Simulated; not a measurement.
## Geometry relaxation, with input and output: C2H7AlO (part 2 of 2)

The same run, continued: C2H7AlO; RKS PBE0-D4/def2-TZVP.

Geometry of the input (Å):
```
Al -0.1116  0.2854  1.0303
O  1.1615  1.0460  1.8803
C  -1.6726  1.3156  0.4564
C  -0.0228  -1.6636  0.9841
H  1.1869  1.9890  2.0306
H  -2.1645  0.8560  -0.4063
H  -1.4228  2.3460  0.1877
H  -2.4196  1.3658  1.2565
H  -0.5346  -2.0736  1.8625
H  -0.5129  -2.0994  0.1086
H  1.0070  -2.0281  1.0195
```

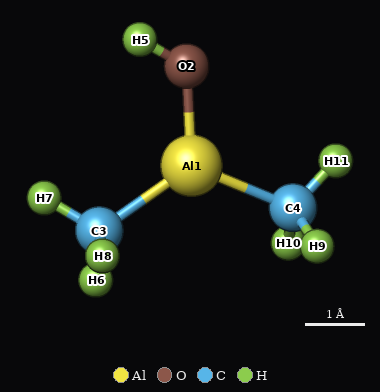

The geometry at step 19 of the log (ball-and-stick view, seen at a tilt; atoms are numbered from 1 in the order of the input).

Trajectory as extended XYZ, continued:
```
11
Properties=species:S:1:pos:R:3:forces:R:3 step=6 energy=-10828.24178
Al   -0.1499    0.2726    1.1055    0.0053  -0.0051   0.0017
O     1.1782    1.0552    1.8336    0.0008  -0.0019  -0.0001
C    -1.6786    1.3130    0.4762   -0.0020   0.0005  -0.0010
C    -0.0289   -1.6666    1.0014    0.0001   0.0011   0.0008
H     1.2216    2.0018    1.9554   -0.0002   0.0002  -0.0019
H    -2.1463    0.8552   -0.4004   -0.0016  -0.0002  -0.0019
H    -1.4140    2.3418    0.2175   -0.0002   0.0019   0.0004
H    -2.4518    1.3670    1.2509   -0.0017  -0.0002   0.0020
H    -0.5975   -2.1335    1.8134   -0.0005   0.0010  -0.0029
H    -0.4426   -2.0556    0.0664    0.0021   0.0013   0.0004
H     1.0039   -2.0119    1.0904   -0.0022   0.0013   0.0024
11
Properties=species:S:1:pos:R:3:forces:R:3 step=8 energy=-10828.24195
Al   -0.1476    0.2731    1.1052   -0.0070  -0.0021  -0.0039
O     1.1834    1.0571    1.8263    0.0026   0.0009   0.0005
C    -1.6798    1.3115    0.4798    0.0010   0.0024   0.0022
C    -0.0298   -1.6661    1.0020    0.0044   0.0040   0.0015
H     1.2277    2.0041    1.9449   -0.0004  -0.0029  -0.0018
H    -2.1467    0.8553   -0.3981    0.0004   0.0001  -0.0006
H    -1.4184    2.3421    0.2246   -0.0015   0.0004   0.0000
H    -2.4530    1.3605    1.2551    0.0005  -0.0005   0.0005
H    -0.6176   -2.1324    1.8004   -0.0008  -0.0010  -0.0012
H    -0.4242   -2.0524    0.0576    0.0020   0.0017   0.0001
H     1.0001   -2.0139    1.1124   -0.0011  -0.0029   0.0028
11
Properties=species:S:1:pos:R:3:forces:R:3 step=9 energy=-10828.24159 accepted=F
Al   -0.1419    0.2743    1.0991   -0.0089   0.0133   0.0108
O     1.2024    1.0621    1.7904    0.0065   0.0104   0.0008
C    -1.6858    1.3094    0.4956    0.0011  -0.0025   0.0061
C    -0.0302   -1.6654    1.0066   -0.0069  -0.1264   0.0097
H     1.2498    2.0104    1.8993   -0.0005  -0.0105  -0.0032
H    -2.1490    0.8620   -0.3889   -0.0042   0.0028  -0.0021
H    -1.4377    2.3473    0.2570    0.0010  -0.0067   0.0004
H    -2.4581    1.3354    1.2731    0.0069  -0.0027  -0.0061
H    -0.7002   -2.1295    1.7459    0.0995   0.0568  -0.1145
H    -0.3412   -2.0419    0.0228    0.0444   0.0282   0.1272
H     0.9858   -2.0251    1.2093   -0.1389   0.0373  -0.0291
11
Properties=species:S:1:pos:R:3:forces:R:3 step=11 energy=-10828.24142 accepted=F
Al   -0.1356    0.2759    1.0822   -0.0431  -0.0073   0.1136
O     1.1984    1.0611    1.7968    0.0153   0.0058  -0.0331
C    -1.6853    1.3097    0.4938    0.0120   0.0051  -0.0357
C    -0.0304   -1.6654    1.0063    0.0152  -0.0404  -0.0269
H     1.2491    2.0096    1.9011   -0.0028  -0.0065   0.0003
H    -2.1503    0.8687   -0.3930   -0.0083   0.0081  -0.0021
H    -1.4399    2.3499    0.2627   -0.0064  -0.0016  -0.0027
H    -2.4553    1.3277    1.2739    0.0187  -0.0102  -0.0002
H    -0.6953   -2.1232    1.7494    0.0294   0.0377  -0.0393
H    -0.3444   -2.0498    0.0297    0.0177  -0.0030   0.0387
H     0.9829   -2.0252    1.2073   -0.0477   0.0123  -0.0127
11
Properties=species:S:1:pos:R:3:forces:R:3 step=12 energy=-10828.24248
Al   -0.1450    0.2740    1.1018    0.0038   0.0015  -0.0013
O     1.1978    1.0606    1.7980    0.0004   0.0010   0.0022
C    -1.6845    1.3101    0.4913   -0.0007   0.0009   0.0021
C    -0.0305   -1.6657    1.0061   -0.0010  -0.0093   0.0038
H     1.2448    2.0083    1.9104   -0.0004  -0.0032  -0.0031
H    -2.1469    0.8633   -0.3939   -0.0007  -0.0001   0.0000
H    -1.4321    2.3466    0.2520   -0.0004  -0.0005   0.0003
H    -2.4587    1.3398    1.2665   -0.0013  -0.0003  -0.0004
H    -0.6755   -2.1313    1.7600    0.0055   0.0050  -0.0107
H    -0.3631   -2.0461    0.0352    0.0053   0.0018   0.0084
H     0.9877   -2.0206    1.1830   -0.0105   0.0032  -0.0013
11
Properties=species:S:1:pos:R:3:forces:R:3 step=14 energy=-10828.24269
Al   -0.1420    0.2750    1.0984    0.0032   0.0044   0.0017
O     1.2102    1.0630    1.7750   -0.0041   0.0037   0.0018
C    -1.6886    1.3087    0.5010   -0.0009   0.0035   0.0038
C    -0.0315   -1.6651    1.0087   -0.0022  -0.0523   0.0070
H     1.2590    2.0112    1.8832    0.0002  -0.0061  -0.0046
H    -2.1492    0.8681   -0.3883    0.0004   0.0000   0.0010
H    -1.4434    2.3493    0.2720   -0.0009  -0.0042   0.0009
H    -2.4624    1.3248    1.2772    0.0027  -0.0008  -0.0031
H    -0.7233   -2.1292    1.7231    0.0402   0.0237  -0.0461
H    -0.3097   -2.0415    0.0177    0.0175   0.0132   0.0520
H     0.9749   -2.0254    1.2423   -0.0561   0.0150  -0.0144
11
Properties=species:S:1:pos:R:3:forces:R:3 step=16 energy=-10828.24274 accepted=F
Al   -0.1408    0.2754    1.0993   -0.0164  -0.0227   0.0071
O     1.2131    1.0646    1.7694   -0.0007  -0.1153  -0.0117
C    -1.6892    1.3081    0.5053    0.0020  -0.0023  -0.0076
C    -0.0332   -1.6664    1.0115    0.0120   0.0582  -0.0288
H     1.2629    2.0112    1.8702    0.0109   0.1207   0.0125
H    -2.1486    0.8673   -0.3847   -0.0013   0.0013   0.0012
H    -1.4460    2.3491    0.2769   -0.0011   0.0019   0.0015
H    -2.4633    1.3215    1.2810    0.0008  -0.0004   0.0020
H    -0.7387   -2.1316    1.7073   -0.0060  -0.0129   0.0100
H    -0.2902   -2.0355    0.0138   -0.0018  -0.0117   0.0029
H     0.9679   -2.0248    1.2601    0.0016  -0.0167   0.0109
11
Properties=species:S:1:pos:R:3:forces:R:3 step=17 energy=-10828.24294
Al   -0.1424    0.2751    1.1002    0.0023  -0.0023  -0.0055
O     1.2112    1.0636    1.7727    0.0001  -0.0024   0.0009
C    -1.6893    1.3085    0.5035   -0.0008  -0.0003   0.0021
C    -0.0319   -1.6652    1.0095    0.0000   0.0016   0.0012
H     1.2624    2.0122    1.8742    0.0003   0.0025  -0.0004
H    -2.1498    0.8678   -0.3858    0.0003  -0.0002   0.0006
H    -1.4448    2.3492    0.2747    0.0001  -0.0003   0.0005
H    -2.4628    1.3238    1.2797   -0.0011   0.0001   0.0000
H    -0.7317   -2.1306    1.7121   -0.0007  -0.0001  -0.0021
H    -0.2967   -2.0394    0.0156    0.0016   0.0010   0.0018
H     0.9698   -2.0261    1.2538   -0.0021   0.0004   0.0010
11
Properties=species:S:1:pos:R:3:forces:R:3 step=19 energy=-10828.24297 accepted=F
Al   -0.1378    0.2766    1.0963   -0.0038  -0.0039   0.0026
O     1.2287    1.0678    1.7392   -0.0027  -0.0235  -0.0052
C    -1.6950    1.3061    0.5198    0.0003   0.0010  -0.0015
C    -0.0342   -1.6646    1.0142   -0.0060  -0.0618  -0.0085
H     1.2840    2.0172    1.8270    0.0029   0.0236   0.0032
H    -2.1538    0.8732   -0.3744   -0.0002   0.0007   0.0013
H    -1.4613    2.3521    0.3044   -0.0009  -0.0020   0.0013
H    -2.4669    1.3024    1.2980    0.0022   0.0000  -0.0013
H    -0.8038   -2.1282    1.6452    0.0696   0.0302  -0.0561
H    -0.2074   -2.0303   -0.0060    0.0166   0.0201   0.0886
H     0.9414   -2.0333    1.3466   -0.0781   0.0156  -0.0245
11
Properties=species:S:1:pos:R:3:forces:R:3 step=21 energy=-10828.24333
Al   -0.1376    0.2767    1.0949   -0.0030  -0.0006   0.0105
O     1.2281    1.0675    1.7399   -0.0001   0.0051  -0.0051
C    -1.6951    1.3062    0.5196    0.0011   0.0001  -0.0033
C    -0.0340   -1.6642    1.0139   -0.0018  -0.0180  -0.0046
H     1.2840    2.0174    1.8272    0.0002  -0.0051   0.0008
H    -2.1544    0.8737   -0.3745   -0.0009   0.0009  -0.0003
H    -1.4613    2.3523    0.3046   -0.0006   0.0001   0.0000
H    -2.4664    1.3024    1.2981    0.0018  -0.0009   0.0005
H    -0.8016   -2.1277    1.6439    0.0167   0.0095  -0.0141
H    -0.2070   -2.0315   -0.0035    0.0052   0.0044   0.0211
H     0.9393   -2.0338    1.3461   -0.0187   0.0045  -0.0054
11
Properties=species:S:1:pos:R:3:forces:R:3 step=22 energy=-10828.24338
Al   -0.1377    0.2768    1.0965    0.0043   0.0018  -0.0042
O     1.2340    1.0687    1.7275   -0.0031   0.0090  -0.0001
C    -1.6971    1.3056    0.5251   -0.0015   0.0003   0.0024
C    -0.0347   -1.6640    1.0156   -0.0058  -0.0358  -0.0003
H     1.2908    2.0189    1.8117    0.0004  -0.0099  -0.0001
H    -2.1557    0.8752   -0.3705    0.0002   0.0000   0.0004
H    -1.4658    2.3530    0.3137    0.0000  -0.0009   0.0006
H    -2.4684    1.2970    1.3037    0.0004   0.0004  -0.0010
H    -0.8229   -2.1282    1.6200    0.0325   0.0147  -0.0248
H    -0.1767   -2.0279   -0.0086    0.0072   0.0108   0.0395
H     0.9282   -2.0362    1.3757   -0.0346   0.0096  -0.0124
11
Properties=species:S:1:pos:R:3:forces:R:3 step=24 energy=-10828.24348
Al   -0.1372    0.2769    1.0939    0.0008  -0.0002   0.0035
O     1.2344    1.0686    1.7252   -0.0017  -0.0037  -0.0048
C    -1.6980    1.3058    0.5266    0.0010   0.0003  -0.0016
C    -0.0345   -1.6640    1.0150   -0.0010  -0.0073   0.0044
H     1.2927    2.0187    1.8074    0.0004   0.0033   0.0020
H    -2.1592    0.8760   -0.3679   -0.0002   0.0001   0.0003
H    -1.4671    2.3532    0.3150   -0.0004  -0.0003   0.0001
H    -2.4671    1.2971    1.3073    0.0004  -0.0004   0.0002
H    -0.8284   -2.1273    1.6104    0.0010   0.0027  -0.0036
H    -0.1644   -2.0296   -0.0090    0.0013   0.0025   0.0019
H     0.9229   -2.0365    1.3862   -0.0017   0.0029  -0.0024
11
Properties=species:S:1:pos:R:3:forces:R:3 step=25 energy=-10828.24352
Al   -0.1372    0.2770    1.0935    0.0029   0.0010  -0.0015
O     1.2375    1.0690    1.7179   -0.0032  -0.0045  -0.0004
C    -1.6991    1.3056    0.5290    0.0003   0.0004   0.0011
C    -0.0348   -1.6640    1.0156   -0.0007  -0.0027   0.0061
H     1.2951    2.0189    1.8023    0.0011   0.0037  -0.0004
H    -2.1615    0.8762   -0.3650    0.0002  -0.0005   0.0003
H    -1.4689    2.3533    0.3179    0.0000  -0.0002   0.0000
H    -2.4669    1.2960    1.3110   -0.0007   0.0000  -0.0001
H    -0.8381   -2.1274    1.5979   -0.0020   0.0003  -0.0010
H    -0.1487   -2.0285   -0.0106    0.0004   0.0012  -0.0031
H     0.9167   -2.0371    1.4008    0.0017   0.0013  -0.0009
11
Properties=species:S:1:pos:R:3:forces:R:3 step=27 energy=-10828.24355
Al   -0.1369    0.2771    1.0929    0.0029   0.0024  -0.0006
O     1.2412    1.0695    1.7092   -0.0026  -0.0019  -0.0006
C    -1.7009    1.3053    0.5335    0.0001   0.0001   0.0011
C    -0.0354   -1.6640    1.0166   -0.0018  -0.0097   0.0026
H     1.3009    2.0197    1.7897    0.0002   0.0004  -0.0004
H    -2.1649    0.8765   -0.3599    0.0001  -0.0004   0.0000
H    -1.4724    2.3534    0.3232    0.0000  -0.0001  -0.0001
H    -2.4671    1.2937    1.3172   -0.0002   0.0001  -0.0003
H    -0.8551   -2.1278    1.5757    0.0080   0.0035  -0.0064
H    -0.1214   -2.0259   -0.0136    0.0011   0.0032   0.0085
H     0.9059   -2.0385    1.4257   -0.0077   0.0024  -0.0039
11
Properties=species:S:1:pos:R:3:forces:R:3 step=29 energy=-10828.24357
Al   -0.1362    0.2772    1.0910   -0.0004   0.0016   0.0054
O     1.2439    1.0698    1.7023   -0.0013  -0.0026  -0.0009
C    -1.7023    1.3051    0.5367    0.0007   0.0003  -0.0009
C    -0.0357   -1.6640    1.0171    0.0000  -0.0067  -0.0008
H     1.3045    2.0200    1.7822    0.0001   0.0014  -0.0012
H    -2.1688    0.8763   -0.3555   -0.0003   0.0000  -0.0002
H    -1.4748    2.3534    0.3260   -0.0003   0.0001  -0.0003
H    -2.4661    1.2929    1.3226    0.0006  -0.0004   0.0000
H    -0.8670   -2.1276    1.5587    0.0064   0.0034  -0.0047
H    -0.1006   -2.0247   -0.0151    0.0007   0.0014   0.0069
H     0.8971   -2.0394    1.4443   -0.0063   0.0016  -0.0033
11
Properties=species:S:1:pos:R:3:forces:R:3 step=30 energy=-10828.24358
Al   -0.1365    0.2773    1.0919    0.0004   0.0010   0.0017
O     1.2442    1.0698    1.7016   -0.0003  -0.0015  -0.0009
C    -1.7026    1.3050    0.5376    0.0003   0.0002  -0.0003
C    -0.0358   -1.6640    1.0173   -0.0004  -0.0014   0.0006
H     1.3058    2.0202    1.7791   -0.0004   0.0007  -0.0001
H    -2.1692    0.8760   -0.3545    0.0000  -0.0002   0.0000
H    -1.4752    2.3533    0.3265   -0.0002   0.0000  -0.0001
H    -2.4663    1.2929    1.3235    0.0002   0.0000  -0.0001
H    -0.8694   -2.1281    1.5545    0.0016   0.0006  -0.0013
H    -0.0960   -2.0237   -0.0153    0.0003   0.0005   0.0013
H     0.8950   -2.0397    1.4480   -0.0015   0.0001  -0.0009
11
Properties=species:S:1:pos:R:3:forces:R:3 step=32 energy=-10828.24358
Al   -0.1365    0.2774    1.0923    0.0000  -0.0001  -0.0011
O     1.2461    1.0701    1.6974    0.0010   0.0005   0.0004
C    -1.7036    1.3048    0.5400   -0.0003  -0.0001   0.0002
C    -0.0361   -1.6639    1.0177   -0.0006   0.0001  -0.0002
H     1.3087    2.0205    1.7728   -0.0007  -0.0006   0.0000
H    -2.1717    0.8748   -0.3508    0.0001  -0.0001   0.0001
H    -1.4767    2.3529    0.3275    0.0000   0.0000   0.0000
H    -2.4659    1.2934    1.3273    0.0000   0.0002   0.0000
H    -0.8775   -2.1287    1.5417    0.0006   0.0001  -0.0002
H    -0.0813   -2.0217   -0.0164    0.0001   0.0002   0.0008
H     0.8885   -2.0407    1.4606   -0.0004  -0.0001  -0.0001
```

Cost: the PBE0-D4/def2-TZVP relaxation behind this (11 atoms in its input) needed 33 s of wall time on 8 threads of Arm Neoverse V2. The command was `dft run in.yaml --threads 8 --pin off --events-out ev --progress --plain --max-ram 19148MiB`. The host was shared, and the program was a development build.
